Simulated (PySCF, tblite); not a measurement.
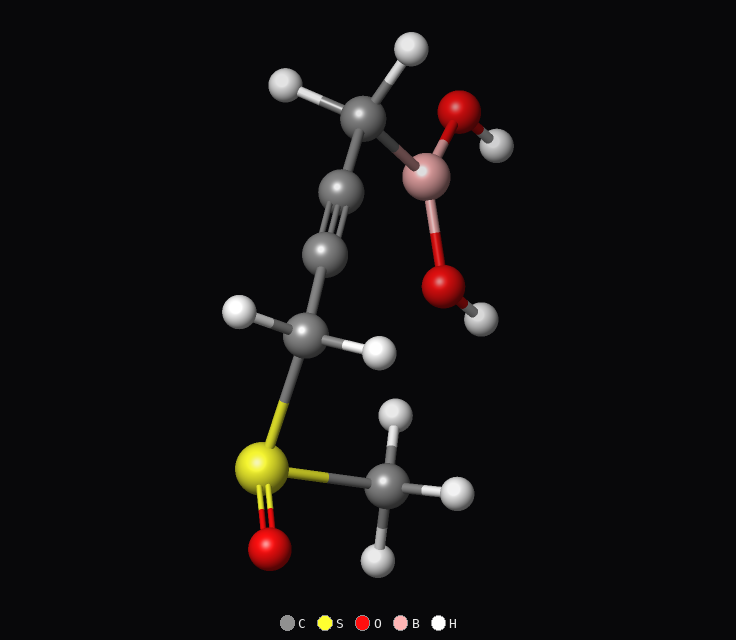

The picture shows a molecular structure as a ball-and-stick model. Double and triple bonds are drawn as two and three sticks.

The geometry was computed by an optimisation with GFN2-xTB. A GFN2-xTB frequency run at this geometry shows a minimum.

**Count the atoms of each element.**

C5H9BO3S, 19 atoms: 5 carbon, 9 hydrogen, 1 boron, 3 oxygen and 1 sulfur.

**Which point group does it belong to?**

C1.

**Describe its rings.**

It has no ring.

**Name functional groups in it.**

Among them: alkyne, sulfoxide.

The parts below concern this one geometry. Atoms keep their numbers from picture to picture.

**Shape**

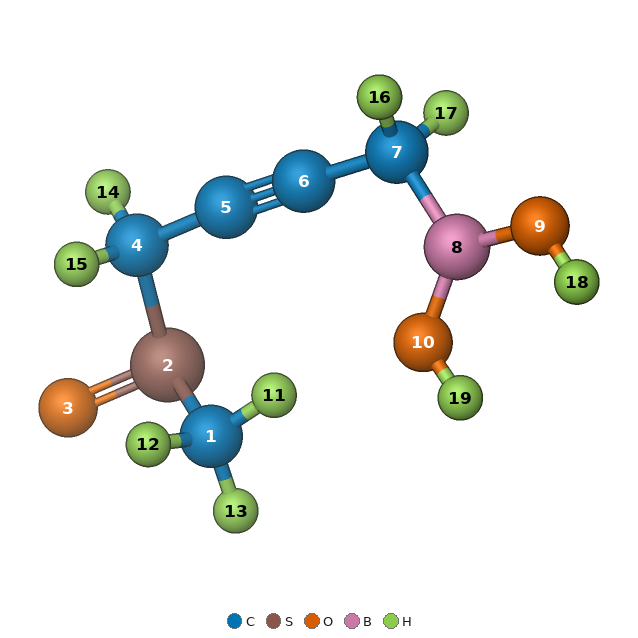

A GFN2-xTB frequency run at this geometry shows a minimum.

**What is the geometry at B8?**

B8 has 3 neighbours (C7 at 1.60, O9 at 1.35, O10 at 1.35 Å); the arrangement is trigonal planar.

**How are the neighbours of atom 4 arranged?**

C4 has 4 neighbours (S2 at 1.88, C5 at 1.43, H14 at 1.09, H15 at 1.09 Å); the arrangement is tetrahedral.

**What is the geometry at C7?**

C7 has 4 neighbours (C6 at 1.45, B8 at 1.60, H16 at 1.09, H17 at 1.09 Å); the arrangement is tetrahedral.

**Describe the coordination of atom 5.**

C5 has 2 neighbours (C4 at 1.43, C6 at 1.20 Å); the arrangement is linear.

**What is the dihedral angle C6–C7–B8–O9?**

174° in size, that is anti.

**NMR shielding**

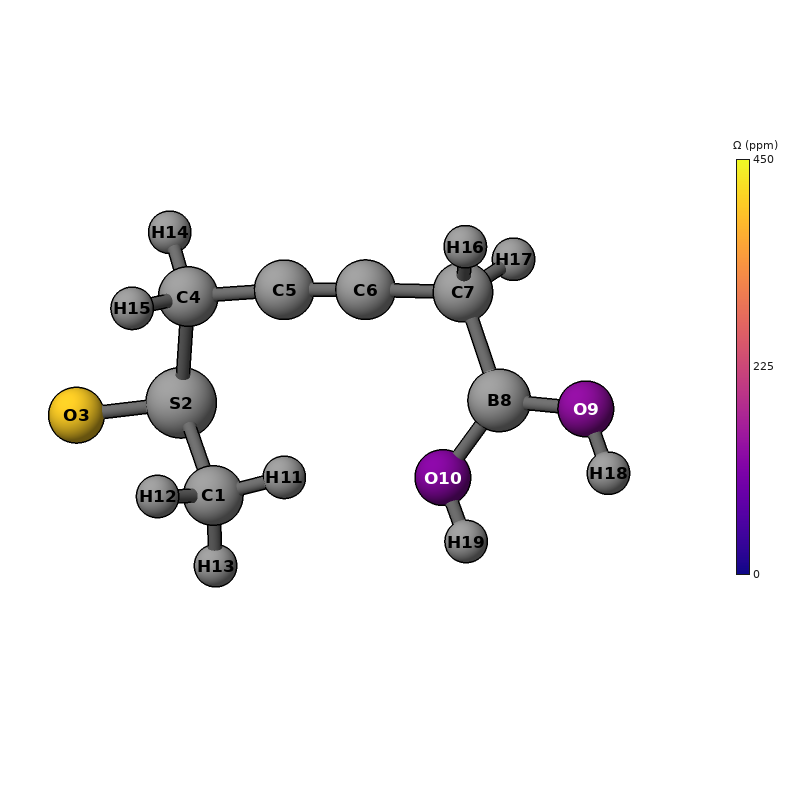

The O atoms are coloured by the span of their shielding tensor. A GFN2-xTB frequency run at this geometry shows a minimum. Level of theory: GIAO PBE0/pcSseg-1 NMR shielding, non-relativistic, gas phase (PySCF 2.14.0). Principal shieldings σ11 ≤ σ22 ≤ σ33, span Ω = σ33 − σ11, skew κ = 3(σiso − σ22)/Ω.

**Which O atom has the most anisotropic shielding?**

O3, with a span of 404 ppm.

Give the shielding tensors of the O atoms.

| atom | σ11 | σ22 | σ33 | σiso | Ω | κ |
| --- | --- | --- | --- | --- | --- | --- |
| O3 | 35.2 | 277.4 | 438.8 | 250.5 | 403.6 | −0.20 |
| O9 | 124.1 | 259.6 | 261.4 | 215.0 | 137.3 | −0.97 |
| O10 | 123.9 | 248.0 | 251.6 | 207.8 | 127.6 | −0.94 |

Shieldings and span in ppm.

**Electronic properties**

A GFN2-xTB frequency run at this geometry shows a minimum. Level of theory: PBE0/pcSseg-1, gas phase (PySCF 2.14.0).

Predict the main results.

- dipole moment: 6.65 D
- HOMO energy (Kohn–Sham orbital): −6.34 eV
- LUMO energy (Kohn–Sham orbital): 0.21 eV
- HOMO–LUMO gap: 6.56 eV

**Quadrupole coupling**

A GFN2-xTB frequency run at this geometry shows a minimum. Electric field gradients from the ground-state density, PBE0/pcSseg-1 (PySCF 2.14.0), non-relativistic apart from any core potentials.

Give the largest field-gradient component, the quadrupole coupling constant and the asymmetry for 33S at S2 (Q = −67.81 mb), 17O at O3 (Q = −25.6 mb), 11B at B8 (Q = 40.59 mb), 17O at O9 (Q = −25.6 mb), 17O at O10 (Q = −25.6 mb).

| atom | V_zz (a.u.) | e²qQ/h (MHz) | η |
| --- | --- | --- | --- |
| S2 | −2.055 | 32.7 | 0.08 |
| O3 | 1.688 | −10.15 | 0.38 |
| B8 | 0.349 | 3.33 | 0.40 |
| O9 | 1.475 | −8.87 | 0.13 |
| O10 | 1.459 | −8.77 | 0.14 |

The geometry is semi-empirical. Around B such bond lengths and angles can be off by a tenth of an ångström or more and by several degrees, and values that hang on the shape move with them.

Wall times with 19 atoms in the input: PBE0/pcSseg-1 NMR shielding in PySCF, 1.7 min, on one thread of Arm Neoverse N1. The hosts were shared, so the times are rough.
